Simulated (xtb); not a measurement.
**Run report: C2H4OSi, geometry relaxation (part 1 of 2)**

C2H4OSi, SMILES C1=C[SiH2]O1, computed with GFN2-xTB, ALPB solvent methanol (xtb 6.7.1).

The geometry was optimised with GFN2-xTB.

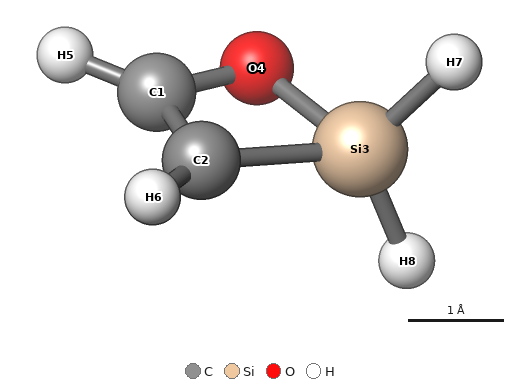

Fig. 1: The structure as given in the input (ball-and-stick view, seen at a tilt; atoms are numbered from 1 in the order of the input). Bond lengths as drawn: C–C 1.33 Å, C–H 1.07 to 1.08 Å, C–O 1.38 Å, C–Si 1.89 Å, H–Si 1.45 Å and O–Si 1.71 Å.

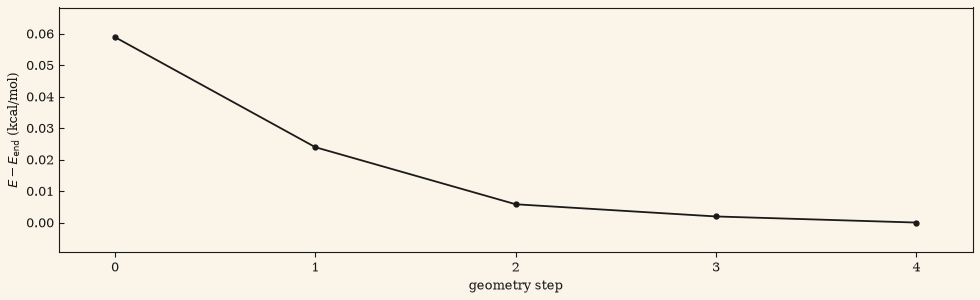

Fig. 2: Progress of the relaxation, step by step (steps are counted from 0).

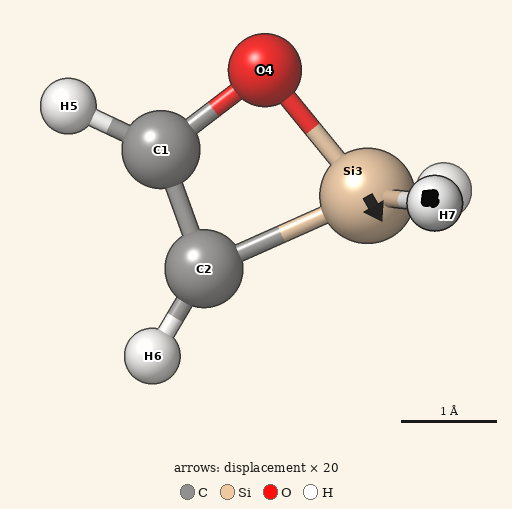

Fig. 3: The starting structure with the displacements as black arrows, magnified 20 times (ball-and-stick view, seen at a tilt). The two geometries are laid on each other by the best rigid fit. The atom that moves furthest after the best rigid fit is Si3 (0.016 Å). By element the largest moves are Si 0.016 Å, H 0.013 Å, C 0.003 Å, O 0.002 Å. Among the contacts that change: Si3–O4 1.707 → 1.723 Å. Over 4 geometry steps the energy falls by 0.06 kcal/mol. (Atoms are counted from 1 in the order of the input.)

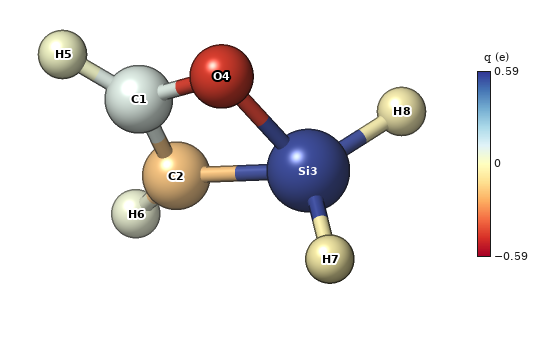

Fig. 4: Mulliken charges, as the colour of each atom (ball-and-stick view, seen at a tilt; atoms are numbered from 1 in the order of the input). By element: C −0.19 to +0.09, Si +0.56, O −0.44 and H −0.04 to +0.05 e.

The input that produced these results follows, with the program's output.

Input (start.xyz)
```
8

C     -0.67830     0.80559    -0.47708
C      0.20956     0.84179     0.51718
Si     0.46070    -0.99564     0.17171
O     -0.71572    -0.48773    -0.95629
H     -1.32478     1.52800    -0.94707
H      0.51270     1.66485     1.13166
H      1.66433    -1.40371    -0.53093
H     -0.12849    -1.95315     1.09082
```

File input.inp
```
$gbsa
   gbsagrid=tight
$end
```

Launch command:
```bash
xtb start.xyz -I input.inp --alpb methanol -o > run.log
```

Log
```
* xtb version 6.7.1
   ID    Z sym.   atoms
    1    6 C      1, 2
    2   14 Si     3
    3    8 O      4
    4    1 H      5-8

           -------------------------------------------------
          |                Calculation Setup                |
           -------------------------------------------------

          program call               : xtb start.xyz -I input.inp --alpb methanol -o
          coordinate file            : start.xyz
          omp threads                :                     1

           -------------------------------------------------
          |                 G F N 2 - x T B                 |
           -------------------------------------------------

      * Hamiltonian:
        H0-scaling (s, p, d)           1.850000    2.230000    2.230000
        zeta-weighting                 0.500000
      * Dispersion:
        s8                             2.700000
        a1                             0.520000
        a2                             5.000000
        s9                             5.000000
      * Repulsion:
        kExp                           1.500000    1.000000
        rExp                           1.000000
      * Coulomb:
        alpha                          2.000000
        third order                    shell-resolved
        anisotropic                    true
        a3                             3.000000
        a5                             4.000000
        cn-shift                       1.200000
        cn-exp                         4.000000
        max-rad                        5.000000

      * Solvation model:               ALPB
        Solvent                        methanol
        Parameter file                 internal GFN2-xTB/ALPB
        Dielectric constant                3.2700E+01
        Reference state                gsolv [1 M gas/solution]
        Free energy shift                  3.9449E-03 Eh       2.4755E+00 kcal/mol
        Temperature                        2.9815E+02 K
        Density                            7.9200E-01 kg/L
        Solvent mass                       3.2040E+01 g/mol
        Interaction kernel             P16
        Born radius scaling (c1)           1.6600E+00
        Born radii integrator          GBOBC
        Born offset                        0.0000E+00 a0       0.0000E+00 AA
        H-bond correction              true
        Ion screening                  false
        Surface tension                    1.0000E-05 Eh       1.5569E+01 dyn/cm
        Grid points                               974 per atom

          ...................................................
          :                      SETUP                      :
          :.................................................:
          :  # basis functions                  26          :
          :  # atomic orbitals                  25          :
          :  # shells                           13          :
          :  # electrons                        22          :
          :  max. iterations                   250          :
          :  Hamiltonian                  GFN2-xTB          :
          :  restarted?                      false          :
          :  GBSA solvation                   true          :
          :  PC potential                    false          :
          :  electronic temp.          300.0000000     K    :
          :  accuracy                    1.0000000          :
          :  -> integral cutoff          0.2500000E+02      :
          :  -> integral neglect         0.1000000E-07      :
          :  -> SCF convergence          0.1000000E-05 Eh   :
          :  -> wf. convergence          0.1000000E-03 e    :
          :  Broyden damping             0.4000000          :
          :  net charge                          0          :
          :  unpaired electrons                  0          :
          ...................................................

 iter      E             dE          RMSdq      gap      omega  full diag
   1    -12.1237869 -0.121238E+02  0.799E+00    4.83       0.0  T
   2    -12.2126702 -0.888833E-01  0.362E+00    4.14       1.0  T
   3    -12.2080694  0.460071E-02  0.271E+00    4.52       1.0  T
   4    -12.2248966 -0.168272E-01  0.122E+00    4.29       1.0  T
   5    -12.2258938 -0.997207E-03  0.623E-01    4.32       1.0  T
   6    -12.2258843  0.948044E-05  0.344E-01    4.31       1.0  T
   7    -12.2261354 -0.251115E-03  0.886E-02    4.30       1.0  T
   8    -12.2261269  0.854054E-05  0.574E-02    4.30       1.0  T
   9    -12.2261380 -0.110968E-04  0.127E-02    4.30       2.8  T
  10    -12.2261379  0.133371E-06  0.824E-03    4.30       4.3  T
  11    -12.2261380 -0.168129E-06  0.217E-03    4.30      16.3  T
  12    -12.2261380 -0.631397E-09  0.177E-03    4.30      19.9  T
  13    -12.2261380 -0.112788E-07  0.302E-04    4.30     117.0  T
  14    -12.2261380 -0.313275E-09  0.121E-04    4.30     291.6  T

   *** convergence criteria satisfied after 14 iterations ***

         #    Occupation            Energy/Eh            Energy/eV
      -------------------------------------------------------------
         1        2.0000           -0.7763830             -21.1265
       ...           ...                  ...                  ...
         5        2.0000           -0.5294808             -14.4079
         6        2.0000           -0.5126903             -13.9510
         7        2.0000           -0.5011033             -13.6357
         8        2.0000           -0.4424923             -12.0408
         9        2.0000           -0.4408680             -11.9966
        10        2.0000           -0.4051363             -11.0243
        11        2.0000           -0.3867848             -10.5250 (HOMO)
        12                         -0.2287709              -6.2252 (LUMO)
        13                         -0.2179852              -5.9317
        14                         -0.1812913              -4.9332
        15                         -0.1026902              -2.7943
        16                         -0.0522955              -1.4230
       ...                                ...                  ...
        25                          0.7182971              19.5459
      -------------------------------------------------------------
                  HL-Gap            0.1580139 Eh            4.2998 eV
             Fermi-level           -0.3077779 Eh           -8.3751 eV

 SCC (total)                   0 d,  0 h,  0 min,  0.027 sec
 SCC setup                      ...        0 min,  0.001 sec (  3.313%)
 Dispersion                     ...        0 min,  0.000 sec (  0.317%)
 classical contributions        ...        0 min,  0.000 sec (  0.063%)
 integral evaluation            ...        0 min,  0.004 sec ( 16.785%)
 iterations                     ...        0 min,  0.019 sec ( 69.300%)
 molecular gradient             ...        0 min,  0.003 sec (  9.568%)
 printout                       ...        0 min,  0.000 sec (  0.573%)

         :::::::::::::::::::::::::::::::::::::::::::::::::::::
         ::                     SUMMARY                     ::
         :::::::::::::::::::::::::::::::::::::::::::::::::::::
         :: total energy             -12.089696162119 Eh    ::
         :: total w/o Gsasa/hb       -12.088088862397 Eh    ::
         :: gradient norm              0.007602887891 Eh/a0 ::
         :: HOMO-LUMO gap              4.299777221161 eV    ::
         ::.................................................::
         :: SCC energy               -12.226136943108 Eh    ::
         :: -> isotropic ES            0.045856624341 Eh    ::
         :: -> anisotropic ES         -0.000998015198 Eh    ::
         :: -> anisotropic XC          0.002170599800 Eh    ::
         :: -> dispersion             -0.004044408312 Eh    ::
         :: -> Gsolv                  -0.004550309998 Eh    ::
         ::    -> Gelec               -0.002943010276 Eh    ::
         ::    -> Gsasa               -0.005207249332 Eh    ::
         ::    -> Ghb                 -0.000344970207 Eh    ::
         ::    -> Gshift               0.003944919816 Eh    ::
         :: repulsion energy           0.136440780989 Eh    ::
         :: add. restraining           0.000000000000 Eh    ::
         :: total charge               0.000000000000 e     ::
         :::::::::::::::::::::::::::::::::::::::::::::::::::::

      -----------------------------------------------------------
     |                   =====================                   |
     |                        A N C O P T                        |
     |                   =====================                   |
     |               Approximate Normal Coordinate               |
     |                Rational Function Optimizer                |
      -----------------------------------------------------------
      -----------------------------------------------------------
     |                   =====================                   |
     |                        A N C O P T                        |
     |                   =====================                   |
     |               Approximate Normal Coordinate               |
     |                Rational Function Optimizer                |
      -----------------------------------------------------------

          ...................................................
          :                      SETUP                      :
          :.................................................:
          :   optimization level            normal          :
          :   max. optcycles                   200          :
          :   ANC micro-cycles                  20          :
          :   degrees of freedom                18          :
          :.................................................:
          :   RF solver                   davidson          :
          :   write xtbopt.log                true          :
          :   linear?                        false          :
          :   energy convergence         0.5000000E-05 Eh   :
          :   grad. convergence          0.1000000E-02 Eh/α :
          :   maxmium RF displ.          1.0000000          :
          :   Hlow (freq-cutoff)         0.1000000E-01      :
          :   Hmax (freq-cutoff)         5.0000000          :
          :   S6 in model hess.         20.0000000          :
          ...................................................

generating ANC from exact Hessian ...
Using Lindh-Hessian (1995)
 Shifting diagonal of input Hessian by    0.0000000000000000
 Lowest  eigenvalues of input Hessian
    0.000000    0.000000    0.000000    0.000000    0.000000    0.000000
    0.012173    0.015907    0.025294    0.039542    0.064531    0.070661
    0.105032    0.167890    0.192123    0.218893    0.350106    0.483330
 Highest eigenvalues
    0.680204    0.735034    1.092903    1.361685    1.645670    1.916153

........................................................................
.............................. CYCLE    1 ..............................
........................................................................

 iter      E             dE          RMSdq      gap      omega  full diag
   1    -12.2261380 -0.122261E+02  0.187E-05    4.30       0.0  T
   2    -12.2261380 -0.911271E-12  0.832E-06    4.30    4249.7  T
   3    -12.2261380 -0.335731E-12  0.437E-06    4.30    8092.7  T
     SCC iter.                  ...        0 min,  0.002 sec
     gradient                   ...        0 min,  0.003 sec
 * total energy  :   -12.0896962 Eh     change       -0.5323386E-10 Eh
   gradient norm :     0.0076034 Eh/α   predicted     0.0000000E+00 (-100.00%)
   displ. norm   :     0.0290673 α      lambda       -0.7669497E-04
   maximum displ.:     0.0270540 α      in ANC's #4, #3, #16, ...

........................................................................
.............................. CYCLE    2 ..............................
........................................................................

 iter      E             dE          RMSdq      gap      omega  full diag
   1    -12.2257167 -0.122257E+02  0.111E-01    4.30       0.0  T
   2    -12.2257177 -0.951105E-06  0.708E-02    4.30       1.0  T
   3    -12.2257099  0.781604E-05  0.478E-02    4.30       1.0  T
   4    -12.2257189 -0.905323E-05  0.104E-02    4.30       3.4  T
   5    -12.2257189  0.207666E-08  0.694E-03    4.30       5.1  T
   6    -12.2257189 -0.259426E-07  0.150E-03    4.30      23.5  T
   7    -12.2257189 -0.925549E-09  0.518E-04    4.30      68.3  T
   8    -12.2257189 -0.650934E-09  0.223E-04    4.30     158.3  T
     SCC iter.                  ...        0 min,  0.003 sec
     gradient                   ...        0 min,  0.003 sec
 * total energy  :   -12.0897519 Eh     change       -0.5572187E-04 Eh
   gradient norm :     0.0048885 Eh/α   predicted    -0.3838073E-04 ( -31.12%)
   displ. norm   :     0.0232158 α      lambda       -0.4856976E-04
   maximum displ.:     0.0197912 α      in ANC's #4, #16, #3, ...

........................................................................
.............................. CYCLE    3 ..............................
........................................................................

 iter      E             dE          RMSdq      gap      omega  full diag
   1    -12.2252651 -0.122253E+02  0.909E-02    4.30       0.0  T
   2    -12.2252662 -0.105653E-05  0.577E-02    4.30       1.0  T
   3    -12.2252624  0.377187E-05  0.335E-02    4.30       1.1  T
   4    -12.2252668 -0.434361E-05  0.912E-03    4.30       3.9  T
   5    -12.2252668 -0.711169E-07  0.574E-03    4.30       6.2  T
   6    -12.2252669 -0.186007E-07  0.249E-03    4.30      14.2  T
   7    -12.2252669 -0.638012E-08  0.635E-04    4.30      55.7  T
   8    -12.2252669 -0.978046E-09  0.131E-04    4.30     269.7  T
     SCC iter.                  ...        0 min,  0.003 sec
     gradient                   ...        0 min,  0.002 sec
 * total energy  :   -12.0897808 Eh     change       -0.2887545E-04 Eh
   gradient norm :     0.0022145 Eh/α   predicted    -0.2429828E-04 ( -15.85%)
   displ. norm   :     0.0045728 α      lambda       -0.8542806E-05
   maximum displ.:     0.0027756 α      in ANC's #16, #15, #1, ...

........................................................................
.............................. CYCLE    4 ..............................
........................................................................
```

Cost: the xtb run behind this (8 atoms in its input) took 0.29 s of wall time on one thread of Intel Xeon at 2.5 GHz (Skylake/Cascade Lake). The host was shared, so the time is rough.
